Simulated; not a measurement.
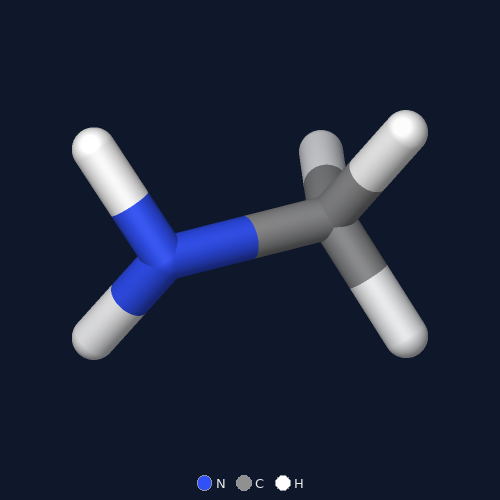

The picture shows a molecular structure as a stick model. Every bond is drawn as one stick, whatever its order.

The computed structure is the end point of a PBE0-D4/def2-TZVP optimisation.

Question: What is the molecular formula?

Answer: CH5N, 7 atoms: 1 carbon, 5 hydrogen and 1 nitrogen.

Question: Which point group does it belong to?

Answer: Cs.

Question: Count the bonded pairs by element.

Answer: 3 C–H, 2 N–H, 1 C–N. Sticks follow a distance rule.

The parts below concern this one geometry. Atoms keep their numbers from picture to picture.

Charges

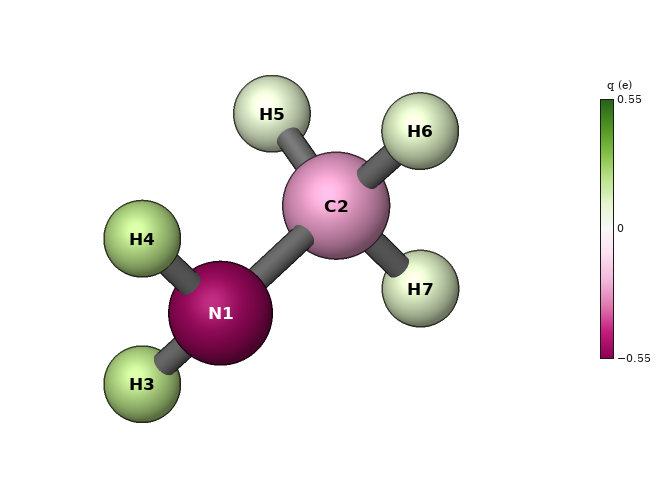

Atoms are coloured by their Mulliken charges. Level of theory: RKS PBE0-D4/def2-TZVP.

Question: Which atom carries the highest charge (most positive or least negative)?

Answer: H3, H4 (0.22 e).

Question: And the lowest?

Answer: N1 (−0.52 e).

List the Mulliken charges.

```tsv
atom	value (e)
N1	−0.52
C2	−0.27
H3	0.22
H4	0.22
H5	0.10
H6	0.12
H7	0.12
```

Vibrations

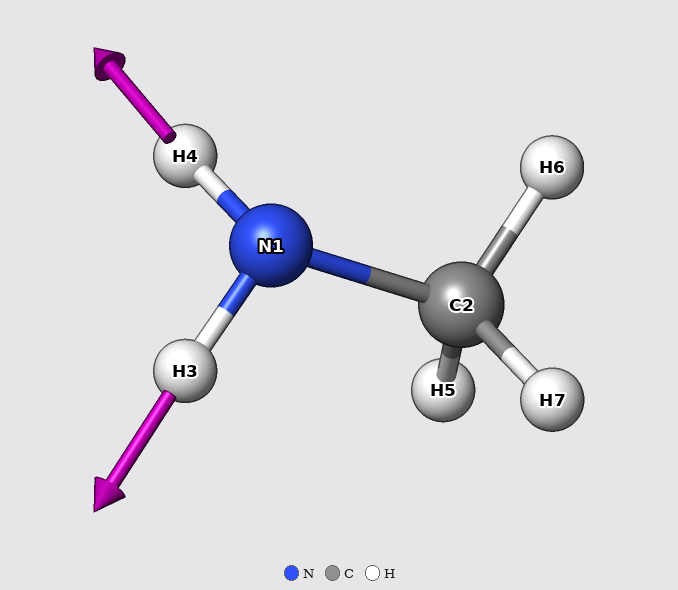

The arrows show one normal mode. Harmonic vibrations computed with RKS PBE0-D4/def2-TZVP at a stationary point of the same level.

Question: Describe the motion.

Answer: Mostly in-phase stretching of 2 N–H bonds.

Question: Estimate its harmonic wavenumber.

Answer: 3531 cm⁻¹; it is mode 14 of 15 counted from the lowest.

Thermal motion

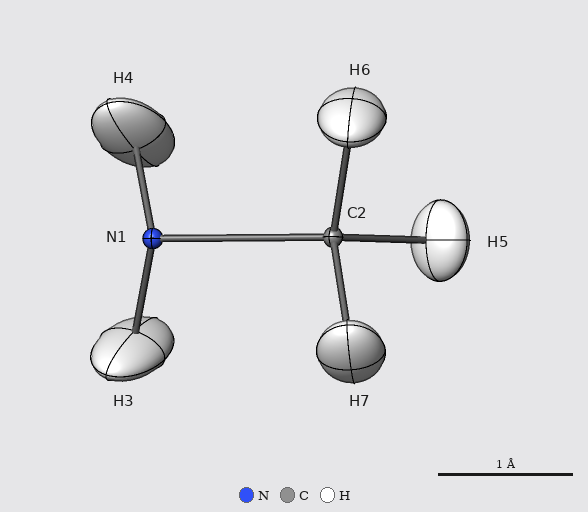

Displacement ellipsoids at the 50 % level, enlarged 1.5 times, from the internal vibrations of the free molecule (harmonic, no overall translation or rotation; no half-axis is drawn under 0.075 Å). Vibrations computed with RKS PBE0-D4/def2-TZVP. Temperature: 400 K.

Question: Which atom moves most?

Answer: H3, H4, with U_eq = 0.0196 Å².

Question: Does H4 move more along its bond or across it?

Answer: Across it: the root-mean-square amplitude is 0.068 Å along the bond and up to 0.203 Å across, since bending and torsion are softer than stretching.

Give the displacement parameters, one line for each set of equivalent atoms.

```json
{"atom": "N1", "U_eq (Å²)": "0.00040", "rms amplitudes (Å)": "0.015, 0.018, 0.025"}
{"atom": "C2", "U_eq (Å²)": "0.00045", "rms amplitudes (Å)": "0.018, 0.018, 0.027"}
{"atom": "H3, H4", "U_eq (Å²)": "0.0196", "rms amplitudes (Å)": "0.067, 0.115, 0.203"}
{"atom": "H5", "U_eq (Å²)": "0.0116", "rms amplitudes (Å)": "0.073, 0.111, 0.131"}
{"atom": "H6, H7", "U_eq (Å²)": "0.0129", "rms amplitudes (Å)": "0.072, 0.110, 0.146"}
```

Mulliken values depend strongly on the basis set and can even reverse the polarity of a bond.

Wall times with 7 atoms in the input: PBE0-D4/def2-TZVP relaxation, 2.7 s; PBE0-D4/def2-TZVP vibrational analysis, 14 s. They ran on 4 threads of Arm Neoverse V1. Launch command: `dft run in.yaml --threads 4 --pin off --events-out ev --progress --plain --max-ram 9574MiB`. Each time covers all that its run computed. The hosts were shared, and the program was a development build.
